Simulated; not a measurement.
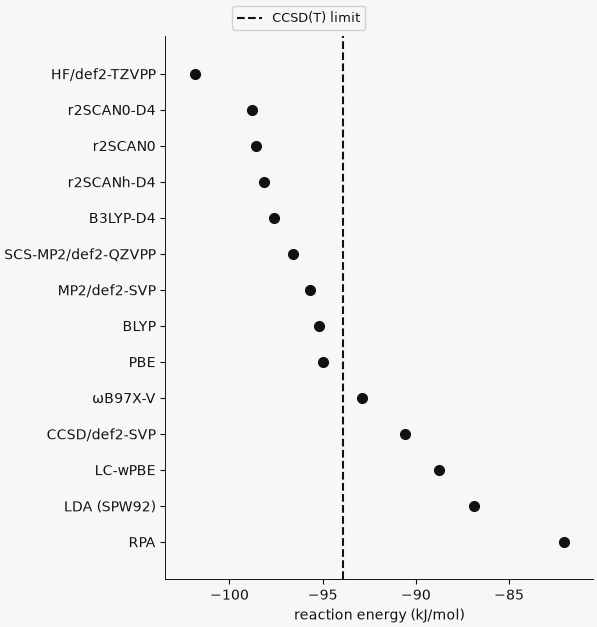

Electronic reaction energy of C₂H₈GeO (C[O][GeH2][CH3]) + HI (I) → CH₅GeIO (C[O][GeH2][I]) + CH₄ (C) (SMILES in brackets) at several levels (functionals in def2-TZVPP unless a basis is named), isolated molecules at PBE0-D4 triple-zeta geometries, minima by their frequencies, no zero-point or thermal terms. The line is frozen-core CCSD(T) at the basis limit (MP2 extrapolated from triple and quadruple zeta, plus CCSD(T) less MP2 in a smaller set). RPA holds a correlation term that converges slowly with the basis, so part of the distance to the limit is basis error. No dispersion term is added to r2SCAN0, BLYP, PBE and LC-wPBE. The distance of SCS-MP2/def2-QZVPP, MP2/def2-SVP and CCSD/def2-SVP to the limit includes basis error. Core potentials past Kr. The limit lies 6.3 kJ/mol from CCSD(T)/def2-TZVPP, so the line itself is uncertain by a part of that.

What range do the values span, the line included?

Answer. From −101.9 kJ/mol (HF/def2-TZVPP) to −82.1 kJ/mol (RPA).

Give the values.

Answer.
| level | kJ/mol | less CCSD(T) limit |
| --- | --- | --- |
| HF/def2-TZVPP | −101.9 | −8.0 |
| r2SCAN0-D4 | −98.8 | −4.9 |
| r2SCAN0 | −98.6 | −4.7 |
| r2SCANh-D4 | −98.2 | −4.3 |
| B3LYP-D4 | −97.6 | −3.7 |
| SCS-MP2/def2-QZVPP | −96.6 | −2.7 |
| MP2/def2-SVP | −95.7 | −1.8 |
| BLYP | −95.2 | −1.3 |
| PBE | −95.0 | −1.1 |
| ωB97X-V | −92.9 | 1.0 |
| CCSD/def2-SVP | −90.6 | 3.3 |
| LC-wPBE | −88.8 | 5.1 |
| LDA (SPW92) | −86.9 | 7.0 |
| RPA | −82.1 | 11.8 |
| CCSD(T) limit | −93.9 | 0.0 |

Note: no scalar relativity up to krypton; outer-core shells are correlated without core-valence functions, which makes the correlated values less sure; spin-orbit coupling is left out, and with I it can shift these values; one conformer of each flexible molecule.
